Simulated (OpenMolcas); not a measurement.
# [SiPH6]+ (SMILES [SiH3][PH3+]): a chain of runs

We compute a series of 11 runs (HF/ANO-S-MB, CASSCF(6,6)/ANO-S-VDZP, MRACPF(6,6)/ANO-S-VDZP, MC-PDFT[tOreLYP](6,6)/ANO-S-VDZP, RASPT2(6,6)/ANO-S-VDZP, MC-PDFT[tOPBE](6,6)/ANO-S-VDZP, CASPT2[IPEA 0](5,6)/ANO-S-VDZP) of H6PSi. 

The results are computed with OpenMolcas 26.06.

1 further run of the same task is left out (set aside as unsound or not needed).

## Step 1: The system as given

[SiPH6]+ has 8 atoms, charge +1, and is taken as a singlet. As SMILES, `[SiH3][PH3+]`. Geometry: relaxed at GFN2-xTB.

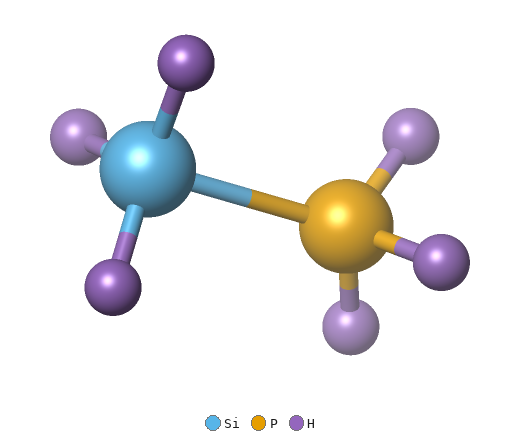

Viewed from a chosen angle; silicon blue, phosphorus amber, hydrogen purple.

## Step 2: A single-point energy at HF/ANO-S-MB (run 1)

File step1.inp:

```
* H6PSi Hartree-Fock
&GATEWAY
Coord
8
bohr
Si    -0.88998542     1.07028419    -2.07860425
P      0.68976893    -0.83786677     1.62365269
H     -0.17825787    -0.82650952    -3.95268344
H     -3.56884227     1.25436241    -1.44197442
H      0.55814951     3.41976178    -2.07301066
H      0.39829758     0.43291736     3.87701881
H      3.24103148    -1.34603302     1.73508984
H     -0.25016194    -3.16691642     2.31051144
Basis = ANO-S-MB
Group = NoSym
&SEWARD
&SCF
Charge = 1
PrOrbitals = 1 2
```

On the command line:

```sh
export MOLCAS_MEM=1860
pymolcas step1.inp > step1.log
```

Output:

```text
--- Start Module: gateway ---
[...]
--- Stop Module: gateway /rc=_RC_ALL_IS_WELL_ ---
--- Start Module: seward ---
[...]
      Basis functions           24
--- Stop Module: seward /rc=_RC_ALL_IS_WELL_ ---
--- Start Module: scf ---
[...]
       Convergence after   9 Iterations
[...]
::    Total SCF energy                               -632.5918257029
[...]
      Total spin, S                                     0.0000000000
[...]
      Total electronic charge=   34.000000
      Total            charge=    1.000000
[...]
      Dipole Moment (debye):
      Origin of the operator (angstrom)=   -0.0271    0.0306   -0.0603
                   X=  3.2485E-01               Y= -3.9039E-01               Z=  7.5796E-01           Total=  9.1238E-01
      Center of Charge (angstrom)
[...]
--- Stop Module: scf /rc=_RC_ALL_IS_WELL_ ---
[...]
```

It took 1.6 s on 1 thread of Arm Neoverse V2, shared host; peak memory 0.37 GiB.

## Step 3: The vertical excitations at CASSCF(6,6)/ANO-S-VDZP (2 states averaged) (run 2)

File step2.input:

```
&GATEWAY
  Coord
  8
  bohr
  Si    -0.88998542     1.07028419    -2.07860425
  P      0.68976893    -0.83786677     1.62365269
  H     -0.17825787    -0.82650952    -3.95268344
  H     -3.56884227     1.25436241    -1.44197442
  H      0.55814951     3.41976178    -2.07301066
  H      0.39829758     0.43291736     3.87701881
  H      3.24103148    -1.34603302     1.73508984
  H     -0.25016194    -3.16691642     2.31051144
  Basis=ANO-S-MB
  Group=NoSym

&SEWARD

&RASSCF
  FileOrb=$CurrDir/step1.ScfOrb
  Alter=4
  1 11 16
  1 12 17
  1 19 22
  1 20 23
  Spin=1
  Nactel=6 0 0
  Inactive=14
  Ras2=6
  CIRoot=2 2 1
  OrbListing=Nothing
>>> COPY $Project.RunFile RUNFIL1
>>> COPY $Project.RasOrb INPORB

&GATEWAY
  Coord
  8
  bohr
  Si    -0.88998542     1.07028419    -2.07860425
  P      0.68976893    -0.83786677     1.62365269
  H     -0.17825787    -0.82650952    -3.95268344
  H     -3.56884227     1.25436241    -1.44197442
  H      0.55814951     3.41976178    -2.07301066
  H      0.39829758     0.43291736     3.87701881
  H      3.24103148    -1.34603302     1.73508984
  H     -0.25016194    -3.16691642     2.31051144
  Basis=ANO-S-VDZP
  Group=NoSym

&SEWARD
>>> COPY $Project.RunFile RUNFIL2

&EXPBAS

&RASSCF
  FileOrb=$Project.ExpOrb
  Spin=1
  Nactel=6 0 0
  Inactive=14
  Ras2=6
  CIRoot=2 2 1
  OrbListing=NoCore
```

On the command line:

```sh
export MOLCAS_MEM=1860
pymolcas step2.input > step2.log
```

Output:

```text
[...]
      Basis functions           24
[...]
      Number of active orbitals                  6
[...]
      Spin quantum number                      0.0
[...]
      Active orbitals                            6
[...]
      Number of CSFs                           175
[...]
      Number of root(s) required                 2
[...]
      Convergence after 60 iterations
[...]
      Natural orbitals and occupation numbers for root  1
      sym 1:   1.991035   1.970247   1.977205   0.011757   0.020735   0.029021
      Natural orbitals and occupation numbers for root  2
      sym 1:   1.997340   1.003670   1.934607   0.999073   0.009205   0.056105
      ************************************************************************************************************************
      *                                                    Final results                                                     *
[...]
::    RASSCF root number  1 Total energy:   -632.62434563
::    RASSCF root number  2 Total energy:   -632.31191733
[...]
      Basis functions           66
[...]
      Convergence after 22 iterations
[...]
      Natural orbitals and occupation numbers for root  1
      sym 1:   1.995373   1.977583   1.981659   0.006215   0.015588   0.023581
      Natural orbitals and occupation numbers for root  2
      sym 1:   1.995029   1.005419   1.935028   0.998048   0.012108   0.054368
      ************************************************************************************************************************
      *                                                    Final results                                                     *
[...]
::    RASSCF root number  1 Total energy:   -632.94887348
::    RASSCF root number  2 Total energy:   -632.61784227
[...]
      Total electronic charge=   34.000000
      Total            charge=    1.000000
[...]
```

Run time: 11 s. Hardware: 1 thread of Arm Neoverse V2, shared host; peak memory 0.41 GiB.

Runs 3 to 10 aren't shown in full; the table further down has their settings and results.

## Step 4: Doublet [SiPH6]2+: the energy at CASPT2[IPEA 0](5,6)/ANO-S-VDZP (ipea shift 0 Eh, pt2 variant SS, sigma1 shift 0.2) (run 11)

File step11.inp:

```
>>> EXPORT MOLCAS_PRINT=2
&GATEWAY
COORD
8
angstrom
Si      -0.470960       0.566370      -1.099950
P        0.365010      -0.443380       0.859200
H       -0.094330      -0.437370      -2.091670
H       -1.888550       0.663780      -0.763060
H        0.295360       1.809660      -1.096990
H        0.210770       0.229090       2.051630
H        1.715080      -0.712290       0.918170
H       -0.132380      -1.675860       1.222670
BASIS = ANO-S-VDZP
GROUP = NoSym
&SEWARD
&RASSCF
FILEORB = $CurrDir/step2.RasOrb
SPIN = 2
NACTEL = 5 0 0
INACTIVE = 14
RAS2 = 6
ORBLISTING = NoCore
&CASPT2
IPEA = 0
SIG1 = 0.2
```

On the command line:

```sh
export MOLCAS_MEM=1860
pymolcas step11.inp > step11.log
```

Output:

```text
--- Start Module: gateway ---
[...]
--- Stop Module: gateway /rc=_RC_ALL_IS_WELL_ ---
[...]
      Basis functions           66
[...]
--- Start Module: rasscf ---
[...]
      Number of active orbitals                  6
[...]
      Spin quantum number                      0.5
[...]
      Active orbitals                            6
[...]
      Number of CSFs                           210
[...]
      Number of root(s) required                 1
[...]
      Convergence after 37 iterations
[...]
      printout of CI-coefficients larger than  0.05 for root  1
      energy=    -632.311038
      conf/sym  111111     Coeff  Weight
             3  u22000  -0.98394 0.96814
            48  u20002   0.05644 0.00319
            88  u02020   0.06278 0.00394
            93  u02002   0.05222 0.00273
      Natural orbitals and occupation numbers for root  1
      sym 1:   1.004765   1.964784   1.975515   0.010158   0.019195   0.025583
      ************************************************************************************************************************
      *                                                    Final results                                                     *
[...]
::    RASSCF root number  1 Total energy:   -632.31103810
[...]
      Total electronic charge=   33.000000
      Total            charge=    2.000000
[...]
      Dipole Moment (debye):
      Origin of the operator (angstrom)=   -0.0271    0.0306   -0.0603
                   X=  4.2303E-01               Y= -7.5917E-01               Z=  1.0579E+00           Total=  1.3691E+00
      Center of Charge (angstrom)
[...]
--- Stop Module: rasscf /rc=_RC_ALL_IS_WELL_ ---
[...]
--- Start Module: caspt2 ---
[...]
      E2 (Variational):          -0.1753172969
      Total energy:            -632.4863554008
[...]
      Reference weight:           0.92530
[...]
::    CASPT2 Root  1     Total energy:   -632.48635540
[...]
```

It took 9 s on 1 thread of Arm Neoverse V2, shared host; peak memory 0.41 GiB.

## Step 5: Overview of the runs

```tsv
run	level	swaps	task	partner	energy (Eh)	wall time
1	HF/ANO-S-MB	–	energy	base	-632.591826	1.6 s
2	CASSCF(6,6)/ANO-S-VDZP (2 states averaged)	4	excited	base	-632.948873	11 s
3	CASSCF(6,6)/ANO-S-VDZP (2 states averaged, root 2)	0	optimise	base	not converged	9.3 min
4	CASSCF(6,6)/ANO-S-VDZP (valence bond yes)	0	energy	base	-632.958670	6.6 s
5	MRACPF(6,6)/ANO-S-VDZP	0	excited	base	crashed	4.8 s
6	MC-PDFT[tOreLYP](6,6)/ANO-S-VDZP (hybrid share 0.25, 2 states averaged)	0	excited	base	-633.826756	6.3 s
7	CASSCF(6,6)/ANO-S-VDZP (2 states averaged, root 1)	0	gradient	base	-632.948873	14 s
8	RASPT2(6,6)/ANO-S-VDZP (ipea shift 0.25 Eh, pt2 variant SS, 2 states averaged)	0	excited	base	not converged	32 s
9	CASSCF(6,6)/ANO-S-VDZP (2 states averaged)	0	excited	base	-632.948873	5.4 s
10	MC-PDFT[tOPBE](6,6)/ANO-S-VDZP	0	scan	base	-634.089098	58 s
11	CASPT2[IPEA 0](5,6)/ANO-S-VDZP (ipea shift 0 Eh, pt2 variant SS, sigma1 shift 0.2)	0	energy	cation	-632.486355	9 s
```

## Step 6: Results

| quantity | value |
| --- | --- |
| doublet [SiPH6]2+: total energy | -632.48636 Eh |

**Reading.** In run 1 the basis is minimal, so the values are rough. All runs together took 12 min, the longest 9.3 min. 3 of the 11 runs did not end normally.
